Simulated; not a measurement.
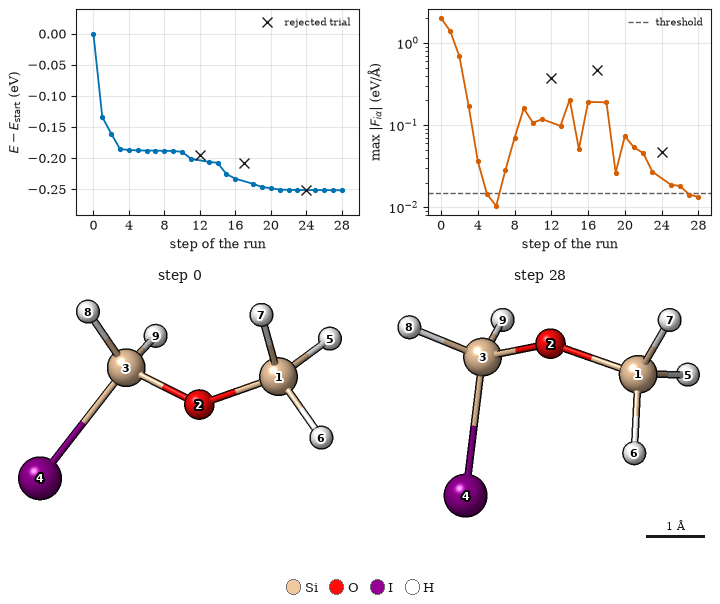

First and last geometry of a relaxation of Si$_{2}$H$_{5}$OI, with the history of the run. A ball-and-stick model, seen at a tilt.

The run was meant to prepare an end point of a later path (torsion) calculation, from a guessed geometry; whether the relaxed structure still is that end point isn't judged here.

All numbers below come from RKS r2SCAN/def2-mTZVP. Settings: no spin polarisation; force threshold 0.015 eV/Å; at most 40 steps.

Q: What do the curves and the structures tell?

A: It converged. I4 moves most after the best rigid fit: 1.18 Å. By element the largest moves are I 1.18 Å, O 1.11 Å, H 0.87 Å, Si 0.21 Å. Near-neighbour distances that change, for instance: Si3–H9 1.425 → 1.481 Å, Si3–H8 1.424 → 1.477 Å, Si1–O2 1.610 → 1.657 Å, Si1–H5 1.527 → 1.487 Å. Among the angles between lasting bonds that change: O2–Si3–I4 105.7° → 110.7°, O2–Si1–H6 114.4° → 110.2°, H5–Si1–H7 105.9° → 109.9°. Among other motions, groups turn about O2–Si3 by about 135°, Si1–O2 by about 105°. The energy falls by 0.252 eV in 25 accepted moves (28 points after the start). The largest force component goes from 2 to 0.013 eV/Å. The line search rejected the trial steps at points 12, 17, 24 of the run, counted from 0. The forces were under the threshold at step 5 (counted from 0), but the run went on from there. Cost: 81 s on 2 threads of Intel(R) Xeon(R) Platinum 8488C (Sapphire Rapids), with other jobs on the host, peak memory 0.2 GiB.
